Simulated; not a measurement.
# N on the Ni(100) surface

N atoms on one face of a Ni(100) slab of four planes, one for every four atoms of the outermost plane. The atoms were relaxed with PBE. Deeper planes are drawn paler.

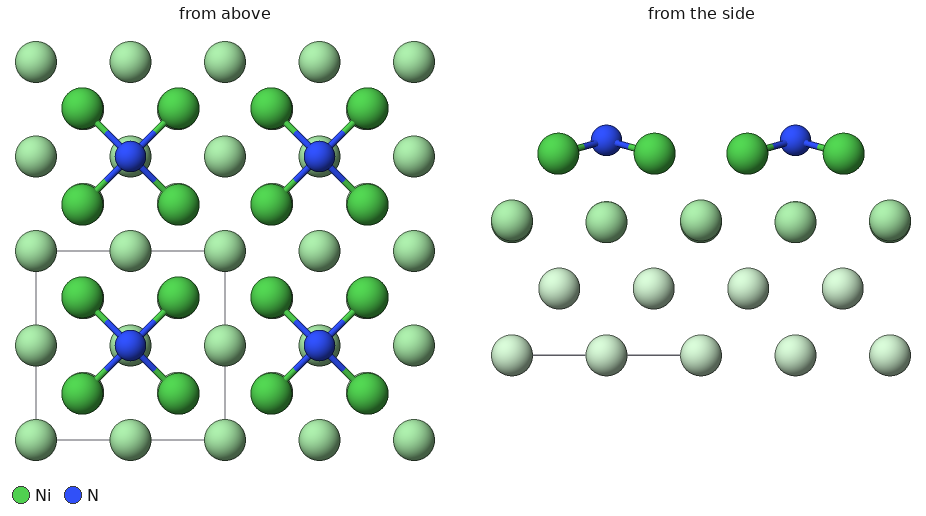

Each N sits in a hollow between four atoms, 0.35 Å above the outermost plane of Ni, with N–Ni distances of 1.83 Å. Whether another site would be lower in energy isn't told by this run.

The run (relaxation of atoms and DOS, PBE, spin-polarised, Ni16N, 17 atoms, k-mesh 6×6×1, cutoff 420 eV) took 15 min on 4 threads of Arm Neoverse V1, shared host.
